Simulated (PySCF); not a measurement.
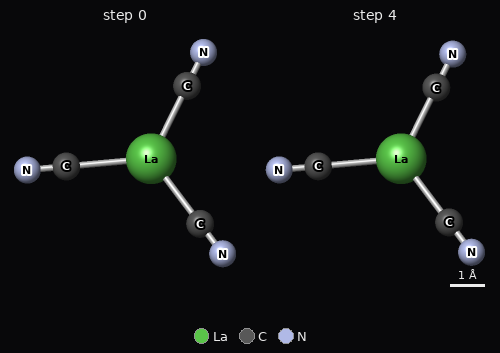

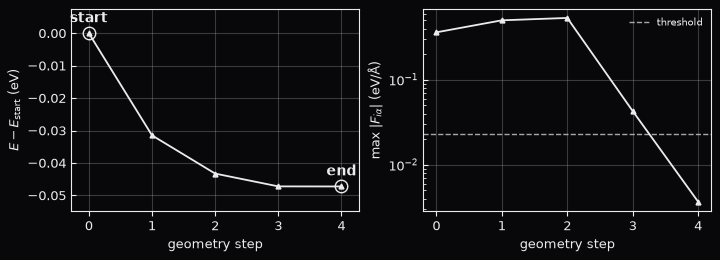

First and last geometry of a relaxation of LaC₃N₃, with the history of the run. A ball-and-stick model, seen at a tilt.

These are results of PySCF 2.14.0, RKS PBE0, La def2-SVP with ECP46, C def2-SVP, N def2-SVP; non-relativistic Hamiltonian with scalar-relativistic core potentials; density fitting, not measurements. Set-up: symmetry kept (D3h).

What do the curves and the structures tell?

Answer. It converged. After 4 geometry steps the energy has fallen by 0.047 eV. The largest force component goes from 0.36 to 0.0037 eV/Å. The largest moves after the best rigid fit, 0.058 Å, are those of N atoms. Largest moves by element: N 0.058 Å, C 0.056 Å. La stays in place. Among the contacts that change: C–La 2.546 → 2.490 Å. Cost: 81 s on 2 threads of Intel(R) Xeon(R) Processor @ 2.50GHz (Skylake/Cascade Lake) (shared host), peak memory 0.85 GiB.
